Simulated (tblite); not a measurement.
# Geometry relaxation, with input and output: C7H13AlO2

The run: geometry relaxation of C7H13AlO2. Method and program: GFN2-xTB geometry optimisation, gas phase (tblite 0.8.0).

It belongs to a series of runs on one base structure; here: H on C replaced by tBu.

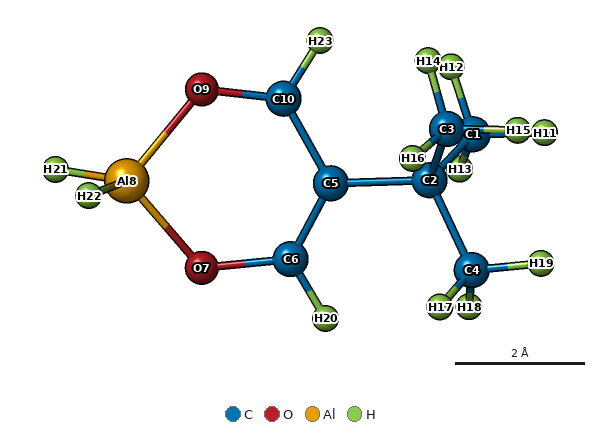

Fig. 1: The structure as given in the input (ball-and-stick view, seen on its broad side; atoms are numbered from 1 in the order of the input). Sticks mark near contacts.

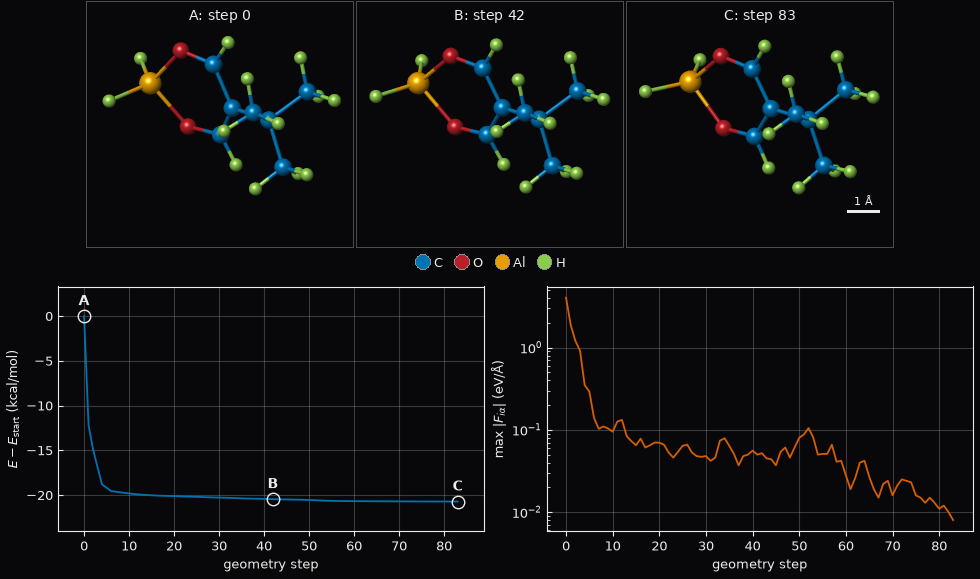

Fig. 2: Frames of the relaxation (ball-and-stick view, seen at a tilt) above the curves, on which the letters mark them (steps are counted from 0).

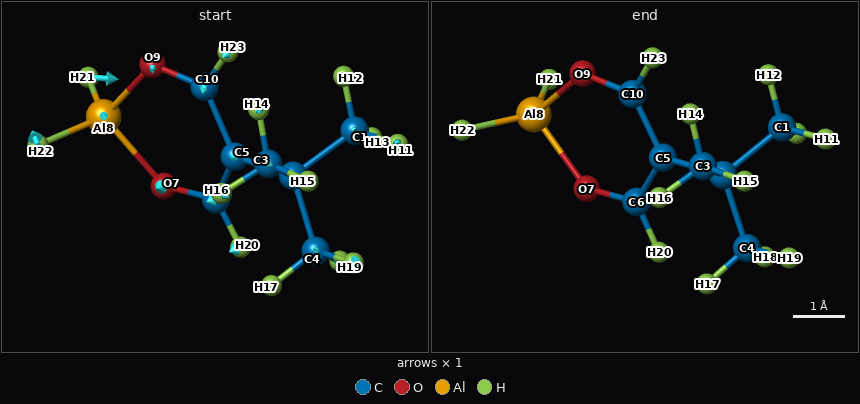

Fig. 3: Before (left) and after (right) the relaxation, at one scale (ball-and-stick view, seen at a tilt). The teal arrows give the displacements, at true length. The largest move after the best rigid fit is that of H21, 0.63 Å. By element the largest moves are H 0.63 Å, O 0.35 Å, C 0.26 Å, Al 0.14 Å. Among the contacts that change: C6–O7 1.404 → 1.270 Å, C5–C10 1.508 → 1.396 Å, Al8–H21 1.590 → 1.541 Å, C1–H11 1.123 → 1.087 Å. Among the angles that change: C6–O7–Al8 121.2° → 132.4°, O7–Al8–O9 99.8° → 88.7°, H21–Al8–H22 114.0° → 124.8°. After 83 geometry steps the energy has fallen by 20.7 kcal/mol. The largest force component goes from 4 to 0.008 eV/Å. (Atoms are counted from 1 in the order of the input.)

These pictures come from the run below.

## Input
```
{"job": {"kind": "relax", "xc": "GFN2-xTB", "basis": "xTB"}, "charge": 0, "multiplicity": 1}
C     -1.736700    -0.703400    -1.044600
C     -1.059400     0.015100     0.128800
C     -1.312800    -0.785300     1.443800
C     -1.725100     1.406300     0.303000
C      0.470200     0.076100    -0.120200
C      1.084600     1.258600    -0.419300
O      2.460600     1.405800    -0.657100
Al     3.640400     0.063200    -0.257200
O      2.484800    -1.366600    -0.214500
C      1.216300    -1.233800    -0.146900
H     -2.849200    -0.737600    -0.894800
H     -1.393300    -1.749000    -1.154200
H     -1.544700    -0.158500    -1.982800
H     -1.011200    -1.844700     1.351900
H     -2.408700    -0.773200     1.691700
H     -0.772400    -0.323300     2.302100
H     -1.226500     1.981300     1.123200
H     -1.696000     1.975600    -0.634500
H     -2.797400     1.293300     0.590100
H      0.532300     2.176700    -0.482000
H      4.739300    -0.103800    -1.393800
H      4.243200     0.295600     1.196600
H      0.657000    -2.141400    -0.105500
```

The first line tells a small driver script what to run in tblite; the rest is the geometry in Å.

Run as:
```bash
OMP_NUM_THREADS=1 python <driver script> task.json out
```

## Log
```
step      E/eV     max force
  0    -840.34036    4.110
  1    -840.86852    2.011
  2    -840.98597    1.368
  3    -841.07325    1.014
  4    -841.15606    0.366
  5    -841.17152    0.298
  6    -841.18723    0.159
  7    -841.19076    0.144
  8    -841.19396    0.132
  9    -841.19638    0.122
 10    -841.19929    0.114
 11    -841.20176    0.130
 12    -841.20385    0.133
 13    -841.20549    0.085
 14    -841.20694    0.083
 15    -841.20822    0.073
 16    -841.20937    0.081
 17    -841.21024    0.063
 18    -841.21088    0.069
 19    -841.21147    0.075
 20    -841.21219    0.075
 21    -841.21305    0.074
 22    -841.21387    0.062
 23    -841.21448    0.051
 24    -841.21498    0.058
 25    -841.21558    0.064
 26    -841.21638    0.071
 27    -841.21732    0.067
 28    -841.21816    0.067
 29    -841.21881    0.068
 30    -841.21935    0.053
 31    -841.21988    0.046
 32    -841.22042    0.068
 33    -841.22105    0.088
 34    -841.22190    0.090
 35    -841.22290    0.066
 36    -841.22372    0.063
 37    -841.22424    0.049
 38    -841.22461    0.048
 39    -841.22506    0.056
 40    -841.22569    0.060
 41    -841.22639    0.067
 42    -841.22699    0.070
 43    -841.22749    0.052
 44    -841.22794    0.049
 45    -841.22838    0.042
 46    -841.22879    0.059
 47    -841.22919    0.061
 48    -841.22965    0.056
 49    -841.23024    0.065
 50    -841.23097    0.094
 51    -841.23183    0.119
 52    -841.23279    0.117
 53    -841.23374    0.082
 54    -841.23450    0.067
 55    -841.23507    0.063
 56    -841.23552    0.055
 57    -841.23591    0.069
 58    -841.23626    0.056
 59    -841.23656    0.042
 60    -841.23668    0.029
 61    -841.23681    0.023
 62    -841.23692    0.028
 63    -841.23706    0.040
 64    -841.23721    0.043
 65    -841.23734    0.031
 66    -841.23742    0.020
 67    -841.23748    0.019
 68    -841.23756    0.025
 69    -841.23765    0.026
 70    -841.23775    0.022
 71    -841.23783    0.022
 72    -841.23790    0.029
 73    -841.23799    0.033
 74    -841.23810    0.029
 75    -841.23821    0.022
 76    -841.23828    0.016
 77    -841.23833    0.014
 78    -841.23837    0.016
 79    -841.23842    0.014
 80    -841.23847    0.013
 81    -841.23851    0.012
 82    -841.23855    0.011
 83    -841.23857    0.010
```

## Trajectory as extended XYZ (Å, eV, eV/Å), 9 of the 84 frames kept, from step=0 to step=83
```
23
Properties=species:S:1:pos:R:3:forces:R:3 step=0 energy=-840.34036
C    -1.7367   -0.7034   -1.0446   -0.7170  -0.2460  -0.2650
C    -1.0594    0.0151    0.1288   -0.0150  -0.2650   0.6120
C    -1.3128   -0.7853    1.4438   -0.4040   0.1050   0.2890
C    -1.7251    1.4063    0.3030    0.1010   0.0880   0.4620
C     0.4702    0.0761   -0.1202    0.3920  -2.1970  -0.1150
C     1.0846    1.2586   -0.4193    4.0470  -0.1560  -0.4210
O     2.4606    1.4058   -0.6571   -3.7740  -1.3990   0.8330
Al    3.6404    0.0632   -0.2572    1.1970   0.9370  -0.0590
O     2.4848   -1.3666   -0.2145   -1.6610   0.7650  -0.0660
C     1.2163   -1.2338   -0.1469    0.5200   2.9850   0.0770
H    -2.8492   -0.7376   -0.8948    1.0140   0.0630  -0.0820
H    -1.3933   -1.7490   -1.1542   -0.1230   0.6310   0.0310
H    -1.5447   -0.1585   -1.9828   -0.0530  -0.3100   0.3650
H    -1.0112   -1.8447    1.3519   -0.1100   0.6490   0.0720
H    -2.4087   -0.7732    1.6917    1.0250   0.0040  -0.2740
H    -0.7724   -0.3233    2.3021   -0.3540  -0.3740  -0.7120
H    -1.2265    1.9813    1.1232   -0.3900  -0.4440  -0.7630
H    -1.6960    1.9756   -0.6345    0.0340  -0.1300   0.3650
H    -2.7974    1.2933    0.5901    0.8690  -0.0530  -0.2500
H     0.5323    2.1767   -0.4820   -0.0550   0.2810  -0.0660
H     4.7393   -0.1038   -1.3938   -0.5750  -0.1380   0.1690
H     4.2432    0.2956    1.1966   -0.4120  -0.2060  -0.2340
H     0.6570   -2.1414   -0.1055   -0.5540  -0.5910   0.0320
23
Properties=species:S:1:pos:R:3:forces:R:3 step=10 energy=-841.19929
C    -1.7496   -0.7070   -1.0435    0.0320   0.0290   0.0560
C    -1.0678   -0.0046    0.1406    0.0220   0.0180  -0.0530
C    -1.3220   -0.7850    1.4398    0.0110   0.0480  -0.0860
C    -1.6946    1.3880    0.3016    0.0610  -0.0950  -0.0180
C     0.4365    0.0438   -0.1093   -0.0240  -0.0140  -0.0140
C     1.1325    1.2135   -0.3938   -0.0090   0.0060   0.0470
O     2.3864    1.2885   -0.5867    0.0590   0.0240   0.0600
Al    3.7104    0.0860   -0.2518   -0.0620  -0.0190   0.0340
O     2.4320   -1.2189   -0.2403    0.0550   0.0100   0.0010
C     1.1731   -1.1423   -0.1353    0.0840   0.0150   0.0160
H    -2.8259   -0.7320   -0.8866    0.0240  -0.0240  -0.0350
H    -1.3908   -1.7273   -1.1527   -0.0360   0.0210  -0.0130
H    -1.5427   -0.1689   -1.9669   -0.0310  -0.0330   0.0280
H    -1.0064   -1.8198    1.3515   -0.0150  -0.0100   0.0190
H    -2.3832   -0.7697    1.6734   -0.0070  -0.0320   0.0330
H    -0.7769   -0.3275    2.2614   -0.0200  -0.0050   0.0150
H    -1.2042    1.9530    1.0922   -0.0190  -0.0370  -0.0480
H    -1.6570    1.9563   -0.6262    0.0120  -0.0380   0.0580
H    -2.7410    1.2573    0.5738    0.0440   0.0920  -0.0220
H     0.5766    2.1492   -0.4959   -0.0180   0.0610  -0.0280
H     4.6704   -0.1078   -1.4366   -0.0880   0.0130  -0.0340
H     4.1939    0.3032    1.2063   -0.0100   0.0020  -0.0400
H     0.6453   -2.1009   -0.0913   -0.0640  -0.0320   0.0240
23
Properties=species:S:1:pos:R:3:forces:R:3 step=21 energy=-841.21305
C    -1.7496   -0.7168   -1.0469   -0.0200  -0.0040  -0.0160
C    -1.0662   -0.0133    0.1320    0.0280  -0.0180   0.0050
C    -1.3220   -0.7898    1.4327   -0.0230  -0.0020   0.0210
C    -1.6725    1.3838    0.2904   -0.0110   0.0020   0.0000
C     0.4363    0.0463   -0.1094    0.0660  -0.0280   0.0010
C     1.1297    1.2230   -0.3720    0.0160   0.0310   0.0110
O     2.3894    1.3097   -0.5164   -0.0260  -0.0380   0.0010
Al    3.6986    0.0899   -0.2415   -0.0540  -0.0120  -0.0080
O     2.4336   -1.2223   -0.2289    0.0310   0.0650   0.0190
C     1.1761   -1.1369   -0.1223    0.0070  -0.0420   0.0110
H    -2.8244   -0.7435   -0.8877   -0.0220  -0.0100  -0.0040
H    -1.3980   -1.7382   -1.1655    0.0140   0.0110   0.0310
H    -1.5527   -0.1820   -1.9729    0.0030   0.0130  -0.0010
H    -1.0063   -1.8270    1.3601   -0.0080   0.0300  -0.0310
H    -2.3838   -0.7791    1.6656   -0.0190  -0.0070   0.0030
H    -0.7858   -0.3297    2.2597   -0.0060   0.0120  -0.0210
H    -1.1717    1.9366    1.0814   -0.0040   0.0000  -0.0100
H    -1.6154    1.9494   -0.6359    0.0010   0.0000   0.0010
H    -2.7223    1.2908    0.5575   -0.0120   0.0030  -0.0060
H     0.5749    2.1566   -0.5031   -0.0210   0.0250   0.0090
H     4.5776   -0.0903   -1.4849    0.0190   0.0140  -0.0350
H     4.2110    0.3005    1.1996    0.0630  -0.0180   0.0140
H     0.6387   -2.0909   -0.0677   -0.0190  -0.0280   0.0040
23
Properties=species:S:1:pos:R:3:forces:R:3 step=31 energy=-841.21988
C    -1.7537   -0.7221   -1.0494   -0.0040  -0.0070  -0.0200
C    -1.0737   -0.0134    0.1261    0.0340  -0.0260   0.0180
C    -1.3398   -0.7865    1.4247   -0.0080  -0.0100   0.0310
C    -1.6655    1.3895    0.2761   -0.0210  -0.0030   0.0000
C     0.4325    0.0371   -0.0999    0.0420  -0.0070   0.0080
C     1.1229    1.2194   -0.3447    0.0160   0.0210   0.0140
O     2.3834    1.3151   -0.4696    0.0010  -0.0140   0.0240
Al    3.7043    0.0977   -0.2423    0.0090  -0.0180  -0.0390
O     2.4410   -1.2115   -0.1832    0.0040   0.0300  -0.0020
C     1.1806   -1.1411   -0.0976   -0.0030  -0.0250   0.0050
H    -2.8286   -0.7597   -0.8930   -0.0180   0.0050   0.0140
H    -1.3899   -1.7400   -1.1547    0.0040  -0.0100  -0.0250
H    -1.5609   -0.1889   -1.9763    0.0160   0.0010  -0.0300
H    -1.0164   -1.8203    1.3443   -0.0110   0.0100   0.0280
H    -2.4025   -0.7846    1.6549   -0.0100   0.0150  -0.0180
H    -0.8084   -0.3213    2.2513   -0.0060  -0.0170   0.0130
H    -1.1623    1.9353    1.0701   -0.0210   0.0190  -0.0030
H    -1.5926    1.9505   -0.6515   -0.0140   0.0160  -0.0060
H    -2.7179    1.3117    0.5343   -0.0390  -0.0100   0.0040
H     0.5603    2.1487   -0.4745    0.0270   0.0280  -0.0040
H     4.5143   -0.0469   -1.5402    0.0090   0.0020  -0.0190
H     4.3148    0.2605    1.1667    0.0090   0.0050  -0.0010
H     0.6534   -2.1020   -0.0475   -0.0160  -0.0030   0.0090
23
Properties=species:S:1:pos:R:3:forces:R:3 step=42 energy=-841.22699
C    -1.7396   -0.7273   -1.0546   -0.0080   0.0060  -0.0040
C    -1.0705   -0.0155    0.1287   -0.0020   0.0040   0.0030
C    -1.3667   -0.7817    1.4265   -0.0040   0.0060   0.0030
C    -1.6798    1.3840    0.2602   -0.0230   0.0010  -0.0040
C     0.4400    0.0402   -0.0722    0.0060  -0.0030   0.0000
C     1.1375    1.2240   -0.2974    0.0030   0.0040  -0.0060
O     2.3997    1.3136   -0.3984    0.0090   0.0050  -0.0060
Al    3.7255    0.0852   -0.2721    0.0380   0.0160  -0.0340
O     2.4492   -1.2092   -0.1584    0.0040   0.0140  -0.0160
C     1.1882   -1.1374   -0.0675    0.0090  -0.0180   0.0000
H    -2.8148   -0.7649   -0.8989   -0.0210  -0.0060   0.0110
H    -1.3799   -1.7463   -1.1665    0.0370   0.0170   0.0040
H    -1.5520   -0.1903   -1.9808    0.0490  -0.0030  -0.0090
H    -1.0523   -1.8193    1.3633    0.0030   0.0100  -0.0030
H    -2.4351   -0.7667    1.6277   -0.0060  -0.0060   0.0070
H    -0.8527   -0.3172    2.2642    0.0010  -0.0010   0.0040
H    -1.2025    1.9466    1.0587    0.0030  -0.0090  -0.0080
H    -1.6059    1.9425   -0.6690    0.0350  -0.0010  -0.0090
H    -2.7357    1.2915    0.5006   -0.0330  -0.0060   0.0120
H     0.5840    2.1583   -0.4330   -0.0070   0.0140   0.0230
H     4.4679   -0.0096   -1.6238   -0.0520  -0.0150   0.0440
H     4.4303    0.2232    1.0965   -0.0230  -0.0110  -0.0250
H     0.6602   -2.0969   -0.0100   -0.0200  -0.0180   0.0110
23
Properties=species:S:1:pos:R:3:forces:R:3 step=52 energy=-841.23279
C    -1.6989   -0.7314   -1.0600    0.0020  -0.0110   0.0000
C    -1.0692   -0.0130    0.1401   -0.0280   0.0280  -0.0280
C    -1.3969   -0.7725    1.4335    0.0170   0.0060  -0.0270
C    -1.6977    1.3794    0.2413    0.0030   0.0220  -0.0040
C     0.4433    0.0474   -0.0404   -0.0160   0.0140   0.0250
C     1.1436    1.2344   -0.2379   -0.0010   0.0100  -0.0030
O     2.4060    1.3248   -0.3419    0.0130  -0.0160  -0.0020
Al    3.7185    0.0825   -0.3144    0.1050  -0.0230  -0.0460
O     2.4451   -1.2055   -0.1620    0.0230  -0.0090   0.0140
C     1.1877   -1.1334   -0.0410    0.0240   0.0110   0.0240
H    -2.7775   -0.7810   -0.9288    0.0080  -0.0250  -0.0370
H    -1.3165   -1.7427   -1.1624   -0.0090  -0.0200   0.0030
H    -1.4865   -0.1926   -1.9807    0.0000  -0.0040   0.0160
H    -1.0806   -1.8091    1.3785    0.0010  -0.0290   0.0130
H    -2.4704   -0.7557    1.6073    0.0150  -0.0120   0.0140
H    -0.9014   -0.3067    2.2812   -0.0050   0.0090   0.0100
H    -1.2530    1.9537    1.0495   -0.0030   0.0040   0.0130
H    -1.5920    1.9276   -0.6912    0.0050   0.0180   0.0050
H    -2.7611    1.2756    0.4467    0.0160   0.0150  -0.0100
H     0.6008    2.1791   -0.3337   -0.0670   0.0060   0.0300
H     4.3602   -0.0070   -1.7131   -0.0120   0.0010  -0.0060
H     4.5257    0.1662    0.9982   -0.0420   0.0040   0.0040
H     0.6662   -2.0932    0.0552   -0.0480   0.0000  -0.0090
23
Properties=species:S:1:pos:R:3:forces:R:3 step=62 energy=-841.23692
C    -1.6690   -0.7381   -1.0646    0.0030  -0.0040   0.0000
C    -1.0714   -0.0088    0.1468   -0.0080   0.0050  -0.0100
C    -1.4096   -0.7675    1.4382    0.0040   0.0050  -0.0070
C    -1.7066    1.3826    0.2319    0.0040   0.0020   0.0020
C     0.4439    0.0553   -0.0159   -0.0090   0.0000  -0.0070
C     1.1458    1.2424   -0.2002   -0.0050  -0.0010  -0.0040
O     2.4068    1.3267   -0.3297    0.0040  -0.0050  -0.0020
Al    3.7162    0.0741   -0.3559    0.0070   0.0030   0.0210
O     2.4410   -1.2063   -0.1584   -0.0020  -0.0030   0.0040
C     1.1859   -1.1271   -0.0230   -0.0040  -0.0040   0.0010
H    -2.7504   -0.8029   -0.9687    0.0080   0.0110   0.0090
H    -1.2744   -1.7462   -1.1540   -0.0030  -0.0060   0.0020
H    -1.4356   -0.1988   -1.9796   -0.0050  -0.0080  -0.0010
H    -1.0879   -1.8035    1.3910    0.0010  -0.0020   0.0020
H    -2.4842   -0.7576    1.6047    0.0050   0.0020  -0.0030
H    -0.9243   -0.2969    2.2897   -0.0090   0.0060   0.0030
H    -1.2863    1.9585    1.0524   -0.0020  -0.0130   0.0120
H    -1.5775    1.9348   -0.6957    0.0060  -0.0070   0.0020
H    -2.7748    1.2768    0.4088    0.0090   0.0020  -0.0090
H     0.5989    2.1890   -0.2524    0.0050   0.0130   0.0120
H     4.3112   -0.0183   -1.7745    0.0040   0.0040   0.0040
H     4.5409    0.1405    0.9474   -0.0030   0.0110  -0.0260
H     0.6568   -2.0818    0.0856   -0.0080  -0.0130  -0.0040
23
Properties=species:S:1:pos:R:3:forces:R:3 step=73 energy=-841.23799
C    -1.6617   -0.7448   -1.0663   -0.0020  -0.0030   0.0000
C    -1.0722   -0.0096    0.1447    0.0140  -0.0060   0.0100
C    -1.4183   -0.7630    1.4365   -0.0030  -0.0030   0.0090
C    -1.7055    1.3817    0.2245    0.0020   0.0040   0.0020
C     0.4431    0.0560   -0.0100    0.0150  -0.0030  -0.0090
C     1.1481    1.2444   -0.1763    0.0070   0.0010  -0.0030
O     2.4082    1.3241   -0.3136    0.0050   0.0010   0.0040
Al    3.7138    0.0692   -0.3708    0.0010   0.0240   0.0230
O     2.4399   -1.2093   -0.1468   -0.0020   0.0090  -0.0060
C     1.1839   -1.1270   -0.0161   -0.0020  -0.0120  -0.0030
H    -2.7434   -0.8058   -0.9760   -0.0080   0.0060   0.0010
H    -1.2694   -1.7544   -1.1460   -0.0020  -0.0090   0.0030
H    -1.4213   -0.2135   -1.9839   -0.0020   0.0050  -0.0040
H    -1.0912   -1.7980    1.4003   -0.0020   0.0080  -0.0020
H    -2.4946   -0.7565    1.5907    0.0000  -0.0040   0.0050
H    -0.9452   -0.2840    2.2904   -0.0070   0.0000  -0.0010
H    -1.3011    1.9469    1.0602   -0.0070   0.0060   0.0090
H    -1.5513    1.9401   -0.6949   -0.0030   0.0040  -0.0100
H    -2.7773    1.2786    0.3761   -0.0040   0.0030  -0.0070
H     0.6083    2.1967   -0.1999   -0.0010  -0.0100   0.0060
H     4.2760   -0.0094   -1.8020    0.0080  -0.0110  -0.0190
H     4.5730    0.1452    0.9069   -0.0030   0.0010  -0.0030
H     0.6533   -2.0806    0.0961   -0.0030  -0.0090  -0.0040
23
Properties=species:S:1:pos:R:3:forces:R:3 step=83 energy=-841.23857
C    -1.6632   -0.7463   -1.0640   -0.0010  -0.0030   0.0020
C    -1.0709   -0.0098    0.1452    0.0040  -0.0020   0.0050
C    -1.4194   -0.7601    1.4383   -0.0040  -0.0020   0.0030
C    -1.7047    1.3820    0.2220    0.0010   0.0000   0.0010
C     0.4445    0.0528   -0.0126    0.0040   0.0020   0.0070
C     1.1499    1.2421   -0.1690    0.0030   0.0040   0.0060
O     2.4090    1.3244   -0.3148    0.0010   0.0000   0.0000
Al    3.7157    0.0729   -0.3754    0.0000   0.0000   0.0060
O     2.4420   -1.2089   -0.1542    0.0000   0.0030   0.0000
C     1.1858   -1.1302   -0.0244   -0.0020   0.0000  -0.0020
H    -2.7455   -0.7979   -0.9751   -0.0050   0.0020  -0.0040
H    -1.2791   -1.7596   -1.1375   -0.0010  -0.0060   0.0000
H    -1.4168   -0.2212   -1.9838   -0.0030   0.0020   0.0020
H    -1.0873   -1.7935    1.4061    0.0070   0.0030   0.0040
H    -2.4964   -0.7591    1.5877   -0.0060  -0.0010  -0.0030
H    -0.9550   -0.2757    2.2939    0.0070  -0.0030  -0.0060
H    -1.3157    1.9428    1.0680    0.0040   0.0060  -0.0010
H    -1.5371    1.9456   -0.6920   -0.0010  -0.0020  -0.0040
H    -2.7789    1.2776    0.3558   -0.0030   0.0000  -0.0040
H     0.6105    2.1944   -0.1720   -0.0040   0.0020   0.0000
H     4.2781   -0.0224   -1.8074    0.0020  -0.0010   0.0030
H     4.5733    0.1623    0.9031   -0.0020  -0.0040  -0.0080
H     0.6566   -2.0852    0.0860    0.0000  -0.0010  -0.0060
```

## Key numbers

| quantity | value |
| --- | --- |
| outcome | converged |
| total energy | −841.2386 eV |
| hardware | 1 CPU thread, shared host |
| wall time | 1.4 s |
| peak memory | 0.18 GiB |

Hardware used: one thread of Arm Neoverse N1. The machine was shared with other jobs.
